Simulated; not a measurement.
# Run report: ThB$_{6}$, geometry relaxation

The run: geometry relaxation of ThB$_{6}$ (7 atoms in the cell). Method and program: DFT PBE, scalar-relativistic, plane waves, PAW, no spin polarisation.

Figures and captions count atoms from 1; the log counts them from 0 in places.

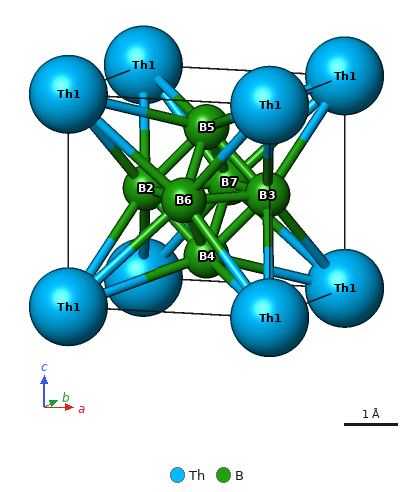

Fig. 1: The starting structure (ball-and-stick view of the cell of the calculation, seen slightly off an axis; atoms are numbered from 1 in the order of the input).

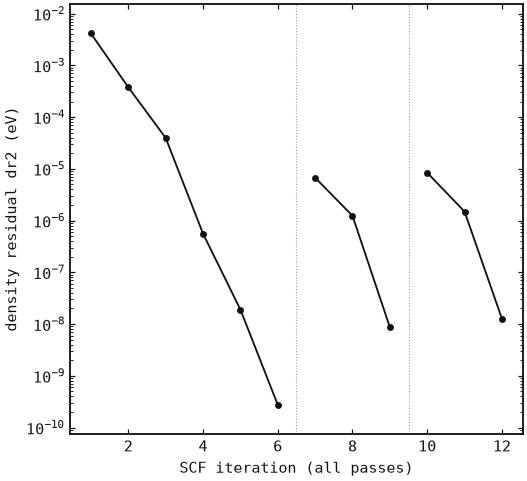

Fig. 2: Convergence of the self-consistent field: density residual dr2 against the SCF iteration. The dotted lines part the SCF passes of the relaxation: geometry steps, rejected trials and re-solves on a re-selected basis. The passes take 6, 3 and 3 iterations.

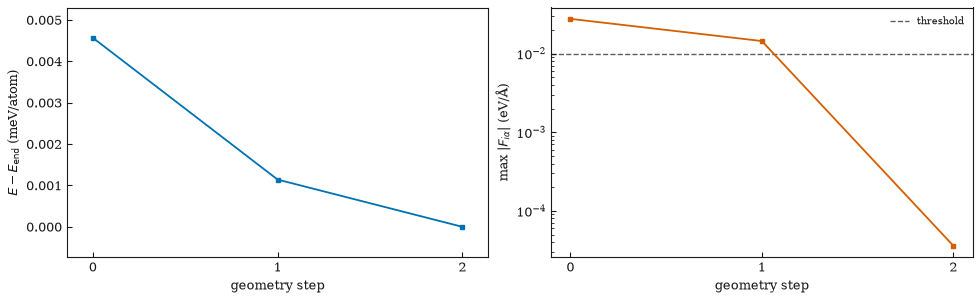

Fig. 3: Progress of the relaxation, step by step (the first geometry is step 0 here and step 1 in the log). After 2 geometry steps the energy has fallen by next to nothing (0.0 meV per atom). Largest force component: 0.028 eV/Å at the start, under 0.0001 eV/Å at the end. No atom moves by more than 0.005 Å. The cell doesn't change. The space group stays Pm-3m (No. 221).

The input and output of the run follow.

**Input file**
```yaml
crystal:
  lattice:
    - [4.1081310979, 0.0, 0.0]
    - [0.0, 4.1081310979, 0.0]
    - [0.0, 0.0, 4.1081310979]
  atoms:
    - { symbol: Th, position: [0.0, 0.0, 0.0] }
    - { symbol: B, position: [0.1973337488, 0.5, 0.5] }
    - { symbol: B, position: [0.8026662512, 0.5, 0.5] }
    - { symbol: B, position: [0.5, 0.5, 0.1973337488] }
    - { symbol: B, position: [0.5, 0.5, 0.8026662512] }
    - { symbol: B, position: [0.5, 0.1973337488, 0.5] }
    - { symbol: B, position: [0.5, 0.8026662512, 0.5] }
basis:
  ecutwfc: 420
  ecutrho_ratio: 4
kpoints:
  mp_grid: { grid: [8, 8, 8] }
hamiltonian:
  xc: pbe
scf:
  occupations: { method: gaussian, width: 0.05 }
output:
  forces: true
  stress: true
  eigenvalues: true
relax:
  f_tol: 0.01
  max_steps: 40
```

Command:
```bash
dft run input.yaml --threads 4 --pin off --max-ram 8192MiB --backend cpu --events-out ev --progress --plain --runs-dir out
```

**Output**
```
Warning: output.stress: scf.convergence.dr2_threshold = 1e-7 eV (the SCF's general default) is looser than the 7e-10 eV advised for a printed stress (1e-10 eV for each atom of the cell: 7). What an SCF threshold leaves in a stress goes as its square root, and in the free energy as the threshold itself, and one threshold admits the most on a small cell: of the crystals measured, under no hybrid functional and no lock of the moments, on runs that ended without the residual-converged pass, on stresses that held no estimate of that error, the worst erred by over 100 MPa in a component at 1e-7 eV an atom and by under 5 at 1e-10. Every solve of this run answers to scf.convergence.dr2_threshold, and the tensor of one is reported: a single SCF on the reported geometry and on this run's grids (its basis.xc_grid and basis.ecutrho_ratio typed), with scf.convergence.dr2_threshold at 7e-10 eV or tighter, prints it and tightens no other solve. Else set scf.convergence.dr2_threshold to 7e-10 eV or tighter. The threshold is an SCF's pass mark: one that does not reach it within its budget of iterations ends unconverged, or closes short of it on a stop that the run arms, and scf.convergence.dr2_threshold's page says what that costs each kind of run
Engine: dft, aarch64-unknown-linux-gnu
Pseudopotentials: kind: paw
Pseudopotential: Th, paw, valence charge 12, recommended cutoff 420 eV (normal), Th.paw
Pseudopotential: B, paw, valence charge 3, recommended cutoff 420 eV (normal), B.paw
Functional definition: PBE
  parameter kappa = 0.804
  parameter beta = 0.06672455060314922
  exchange = pbe_x(kappa = kappa, mu = beta*pi^2/3)
  correlation = pbe_c(beta = beta)
Crystal: 7 atoms, lattice volume = 69.332 Å³
Basis set: ecut = 420 eV, 1357 PW (Γ), exchange–correlation on 60×60×60 points (8 copies of the dense FFT grid, shifted against one another)
Bands: 22, of which v1, the nominal top of the filled ones, is band 15 counted from 1 (14 counted from 0)
Symmetry: 48 space group operations
Space group: Pm-3m (ITA 221), of the structure as read, at distance tolerance 4.1e-5 Å
k-points: 35 of 512
Non-local potential: Th, projectors of the file, l = 0: 3, l = 1: 2, l = 2: 2, l = 3: 3
Non-local potential: B, projectors of the file, l = 0: 2, l = 1: 2, l = 2: 1
PAW form: soft (Blöchl's): semilocal exchange-correlation on the pseudo side does not see the compensation charge
PAW one-centre angular grid: Th, 590 points (default); XC on 64 Gauss nodes
PAW one-centre angular grid: B, 110 points (default); XC on 64 Gauss nodes
Initial density: superposition of atomic densities (neutral atoms: chi_scale 0, normalization atom), corrected by the library's trained network
Initial wavefunctions: pseudopotential atomic-orbital guess
Functional: x = pbe(κ = 0.804, μ = 0.2195149727645171), c = pbe(β = 0.06672455060314922)
SCF iter   1: F=—  HF=-14172.561367 eV  |F-HF|=—  |Δ(HF+E_count)|=         —  Δρ=2.69e-3  dr2=4.15e-3  ethr=1.77e-3  ⟨swp⟩=5.3  Hψ=3636  notcnv=0  defer=4
preconditioner: auto → Resta (q_TF=auto, 2.373 Å⁻¹)  ε∞=5.6  [insulator: Δε(μ)=0.087 eV  Ē_g=11.021 eV  σ=0.050 eV  W_gap=0.68  n_scr=18 (ndim 8)  ℏωp=23.6 eV  f_vac=0.000  D(μ)=1.50/eV (n_scr^D=6)  ε∞_Penn≈5.6]
SCF iter   2: F=—  HF=-14172.560035 eV  |F-HF|=—  |Δ(HF+E_count)|=   1.33e-3  Δρ=1.16e-3  dr2=3.79e-4  ethr=1.38e-5  ⟨swp⟩=2.1  Hψ=1765  notcnv=0  defer=38
SCF iter   3: F=—  HF=-14172.560188 eV  |F-HF|=—  |Δ(HF+E_count)|=   1.53e-4  Δρ=3.84e-4  dr2=3.98e-5  ethr=1.26e-6  ⟨swp⟩=2.5  Hψ=1063  notcnv=0  defer=38
iter 4 did not close the SCF: its close was put off for the readings that it lacked (scf_convergence_deferred on its scf_iter line)
SCF iter   4: F=-14172.560208 eV  HF=-14172.560208 eV  |F-HF|=5.68e-8  |Δ(HF+E_count)|=   2.04e-5  Δρ=3.00e-5  dr2=5.62e-7  ethr=1.33e-7  ⟨swp⟩=2.7  Hψ=1231  notcnv=0  defer=38
iter 5 did not close the SCF: its close was put off for the readings that it lacked (scf_convergence_deferred on its scf_iter line)
SCF iter   5: F=-14172.560209 eV  HF=-14172.560209 eV  |F-HF|=4.78e-9  |Δ(HF+E_count)|=   1.23e-7  Δρ=5.36e-6  dr2=1.91e-8  ethr=1.87e-9  ⟨swp⟩=2.1  Hψ=1219  notcnv=0  defer=38
SCF iter   6: F=-14172.560209 eV  HF=-14172.560209 eV  |F-HF|=1.07e-10  |Δ(HF+E_count)|=   1.97e-9  Δρ=6.96e-7  dr2=2.76e-10  ethr=6.37e-11  ⟨swp⟩=6.1  Hψ=2984  notcnv=0
SCF 1 converged in 6 iterations: F = -14172.560209 eV  dr2 = 2.76e-10
  greatest PAW one-centre occupation: 0.977 electrons in one spin orbital (limit 2), on the Th atom at site 0 (counted from 0), in its partial waves of l = 0
relax step   1: F+E_penalty+E_count = -14172.56020859 eV  Δ(F+E_penalty+E_count) = +0.000e0 eV  max|allowed force component| = 2.765e-2 eV/Å  Δτ_max = 0.0000 Å  (6 SCF iters, dr2 threshold 2.50e-6 eV, accepted)
Initial density: handed on by an earlier stage of this run
Initial wavefunctions: those handed on with the density
iter 1 solved again at ethr=2.12e-8 eV; its pass at ethr=3.10e-3 eV (dr2=6.36e-6 eV) is discarded
SCF iter   1: F=—  HF=-14172.560223 eV  |F-HF|=—  |Δ(HF+E_count)|=         —  Δρ=7.90e-5  dr2=6.75e-6  ethr=2.12e-8  ⟨swp⟩=1.1  Hψ=2383  notcnv=0
preconditioner: auto → Resta (q_TF=auto, 2.373 Å⁻¹)  ε∞=5.6  [insulator: Δε(μ)=0.089 eV  Ē_g=10.985 eV  σ=0.050 eV  W_gap=0.69  n_scr=18 (ndim 8)  ℏωp=23.6 eV  f_vac=0.000  D(μ)=1.47/eV (n_scr^D=6)  ε∞_Penn≈5.6]
SCF iter   2: F=—  HF=-14172.560233 eV  |F-HF|=—  |Δ(HF+E_count)|=   1.01e-5  Δρ=3.61e-5  dr2=1.24e-6  ethr=2.12e-8  ⟨swp⟩=2.5  Hψ=1044  notcnv=0
SCF iter   3: F=-14172.560233 eV  HF=-14172.560233 eV  |F-HF|=5.73e-9  |Δ(HF+E_count)|=   4.60e-7  Δρ=3.35e-6  dr2=8.70e-9  ethr=3.33e-10  ⟨swp⟩=4.7  Hψ=3411  notcnv=0
SCF 2 converged in 3 iterations: F = -14172.560233 eV  dr2 = 8.70e-9
relax step   2: F+E_penalty+E_count = -14172.56023261 eV  Δ(F+E_penalty+E_count) = -2.402e-5 eV  max|allowed force component| = 1.444e-2 eV/Å  Δτ_max = 0.0002 Å  (3 SCF iters, accepted)
SCF iter   1: F=—  HF=-14172.560232 eV  |F-HF|=—  |Δ(HF+E_count)|=         —  Δρ=8.82e-5  dr2=8.42e-6  ethr=2.68e-7  ⟨swp⟩=2.5  Hψ=1690  notcnv=0
preconditioner: auto → Resta (q_TF=auto, 2.373 Å⁻¹)  ε∞=5.6  [insulator: Δε(μ)=0.088 eV  Ē_g=10.985 eV  σ=0.050 eV  W_gap=0.68  n_scr=18 (ndim 8)  ℏωp=23.6 eV  f_vac=0.000  D(μ)=1.47/eV (n_scr^D=6)  ε∞_Penn≈5.6]
SCF iter   2: F=—  HF=-14172.560242 eV  |F-HF|=—  |Δ(HF+E_count)|=   9.67e-6  Δρ=3.98e-5  dr2=1.49e-6  ethr=2.81e-8  ⟨swp⟩=2.1  Hψ=1380  notcnv=0
SCF iter   3: F=-14172.560241 eV  HF=-14172.560241 eV  |F-HF|=8.11e-9  |Δ(HF+E_count)|=   5.61e-7  Δρ=4.08e-6  dr2=1.26e-8  ethr=3.33e-10  ⟨swp⟩=4.9  Hψ=3430  notcnv=0
SCF 3 converged in 3 iterations: F = -14172.560241 eV  dr2 = 1.26e-8
relax step   3: F+E_penalty+E_count = -14172.56024148 eV  Δ(F+E_penalty+E_count) = -8.864e-6 eV  max|allowed force component| = 3.608e-5 eV/Å  Δτ_max = 0.0002 Å  (3 SCF iters, accepted)
SCF converged after 3 iterations
Free energy (F): -14172.560241 eV
Harris-Foulkes:  -14172.560241 eV  (|F-HF|=8.11e-9)
Internal energy: -14172.558401 eV  (E = F + TS)
E sigma→0 (E₀):  -14172.559321 eV
Entropy (-TS):   -0.001840 eV (-0.263 meV/atom)
Fermi energy:    14.229668 eV
--- Per-component energies (eV) ---
  E_band       = 88.674401
  E_kinetic    = 531.870055
  E_local      = -398.923387  (includes V_loc(G=0)·N_el)
  E_nonlocal   = 230.476564
  E_hartree    = 100.967690
  E_xc         = -585.224580
  E_vxc        = -411.191236  (∫ρ·V_xc dr)
  E_paw        = -12522.879350  (= ΣΔE_a)
  E_vpaw       = -65.493606  (= ΣTr[D̂ρ^β])
  E_aug_tail   = -0.000016  (compensation charges beyond the density's cutoff)
  E_ewald      = -1528.845377
  E_smearing   = -0.001840  (= −TS)
  E_closure    = -0.000000  (closes the sum)
  Σ components = -14172.560241   (vs F -14172.560241, Δ=0.00e0)
--- Forces (eV/Å), atoms counted from 1 ---
  atom   1  Th    -0.00000000     0.00000000     0.00000000
  atom   2  B     -0.00003608     0.00000000     0.00000000
  atom   3  B      0.00003608    -0.00000000     0.00000000
  atom   4  B      0.00000000    -0.00000000    -0.00003608
  atom   5  B      0.00000000    -0.00000000     0.00003608
  atom   6  B     -0.00000000    -0.00003608    -0.00000000
  atom   7  B      0.00000000     0.00003608    -0.00000000
  max |Σ_I F_I| component: 2.31e-17 eV/Å
--- Stress (GPa, compression-positive) ---
        0.155201      -0.000000       0.000000
        0.000000       0.155201      -0.000000
        0.000000      -0.000000       0.155201
  P = ⅓ Tr σ = 0.1552 GPa (1.552 kbar)
--- Band table (eV; the first three rows and the last of 35) ---
  k-point 0: bands = ["-25.8293", "-3.8293", "-3.8293", "-3.8293", "-1.9264", "5.5557", "6.2510", "6.2510", "6.2510", "6.5654", "6.5654", "11.8902", "11.8902", "11.8902", "13.4615", "13.4615", "13.4615", "15.1954", "15.1954", "15.9472", "16.3785", "16.3785"]
  k-point 1: bands = ["-25.8270", "-3.9911", "-3.8152", "-3.8152", "-1.7501", "4.8211", "6.2025", "6.2284", "6.2284", "6.6294", "7.5926", "11.3817", "11.3817", "11.9263", "12.8361", "14.0860", "14.0860", "15.2503", "15.7011", "15.9751", "16.4086", "16.4086"]
  k-point 2: bands = ["-25.8216", "-4.3099", "-3.7808", "-3.7808", "-1.3744", "3.8278", "6.1655", "6.1655", "6.5179", "6.8000", "8.8986", "10.7282", "10.7282", "11.8797", "12.0173", "14.9241", "14.9241", "15.3121", "16.0666", "16.2494", "16.4823", "16.4823"]
  k-point 34: bands = ["-25.7840", "-4.1824", "-4.1824", "-4.1824", "-0.9458", "3.5391", "3.5391", "3.5391", "9.1434", "9.1434", "9.1434", "11.3977", "11.3977", "11.3977", "15.2340", "15.7340", "15.7340", "15.7340", "15.8028", "15.8028", "15.8028", "18.0172"]
--- Relaxed structure (3 steps of the walk, 3 accepted, 0 SCFs on fresh bases) ---
  F+E_penalty+E_count = -14172.56024148 eV   max|allowed force component| = 3.608e-5 eV/Å
  atoms:
    - { symbol: Th, position: [2.8276731124765526e-21, 2.500316110972194e-34, -3.7702308166348656e-21] }
    - { symbol: B, position: [0.19743084079902345, 0.5, 0.5] }
    - { symbol: B, position: [0.8025691592009766, 0.5, 0.5] }
    - { symbol: B, position: [0.5, 0.5, 0.19743084079902345] }
    - { symbol: B, position: [0.5, 0.5, 0.8025691592009766] }
    - { symbol: B, position: [0.5, 0.19743084079902345, 0.5] }
    - { symbol: B, position: [0.5, 0.8025691592009766, 0.5] }
```

**Trajectory as extended XYZ (Å, eV, eV/Å), 3 frames, from step=1 to step=3**
```
7
Lattice="4.1081 0.0000 0.0000 0.0000 4.1081 0.0000 0.0000 0.0000 4.1081" Properties=species:S:1:pos:R:3:forces:R:3 step=1 energy=-14172.56021
Th    0.0000    0.0000    0.0000    0.0000   0.0000   0.0000
B     0.8107    2.0541    2.0541    0.0277   0.0000   0.0000
B     3.2975    2.0541    2.0541   -0.0277   0.0000   0.0000
B     2.0541    2.0541    0.8107    0.0000   0.0000   0.0277
B     2.0541    2.0541    3.2975    0.0000   0.0000  -0.0277
B     2.0541    0.8107    2.0541    0.0000   0.0277   0.0000
B     2.0541    3.2975    2.0541    0.0000  -0.0277   0.0000
7
Lattice="4.1081 0.0000 0.0000 0.0000 4.1081 0.0000 0.0000 0.0000 4.1081" Properties=species:S:1:pos:R:3:forces:R:3 step=2 energy=-14172.56023
Th    0.0000    0.0000    0.0000    0.0000   0.0000   0.0000
B     0.8109    2.0541    2.0541    0.0144   0.0000   0.0000
B     3.2973    2.0541    2.0541   -0.0144   0.0000   0.0000
B     2.0541    2.0541    0.8109    0.0000   0.0000   0.0144
B     2.0541    2.0541    3.2973    0.0000   0.0000  -0.0144
B     2.0541    0.8109    2.0541    0.0000   0.0144   0.0000
B     2.0541    3.2973    2.0541    0.0000  -0.0144   0.0000
7
Lattice="4.1081 0.0000 0.0000 0.0000 4.1081 0.0000 0.0000 0.0000 4.1081" Properties=species:S:1:pos:R:3:forces:R:3 step=3 energy=-14172.56024
Th    0.0000    0.0000    0.0000    0.0000   0.0000   0.0000
B     0.8111    2.0541    2.0541    0.0000   0.0000   0.0000
B     3.2971    2.0541    2.0541    0.0000   0.0000   0.0000
B     2.0541    2.0541    0.8111    0.0000   0.0000   0.0000
B     2.0541    2.0541    3.2971    0.0000   0.0000   0.0000
B     2.0541    0.8111    2.0541    0.0000   0.0000   0.0000
B     2.0541    3.2971    2.0541    0.0000   0.0000   0.0000
```

**Key numbers**

```json
{"quantity": "outcome", "value": "converged"}
{"quantity": "space group (tolerance 0.01 Å)", "value": "Pm-3m (221)"}
{"quantity": "electrons treated", "value": "30"}
{"quantity": "free energy", "value": "−14172.5602 eV"}
{"quantity": "Fermi energy", "value": "14.230 eV"}
{"quantity": "gap on the k-point mesh", "value": "none (metallic)"}
{"quantity": "pressure", "value": "0.16 GPa"}
{"quantity": "final volume", "value": "69.33 Å³"}
{"quantity": "largest force (length of the vector) at the end", "value": "under 0.001 eV/Å"}
{"quantity": "final cell", "value": "a = 4.108 Å, b = 4.108 Å, c = 4.108 Å, α = 90.00°, β = 90.00°, γ = 90.00°"}
{"quantity": "hardware", "value": "4 threads of Arm Neoverse V1, 24 GiB of memory available, shared host"}
{"quantity": "wall time", "value": "3.2 s (CPU time 11 s)"}
{"quantity": "peak memory", "value": "0.4 GiB"}
```

**Remarks**

The program warns: the SCF threshold is looser than advised for the printed stress. Spin–orbit coupling is left out, which matters for Th.
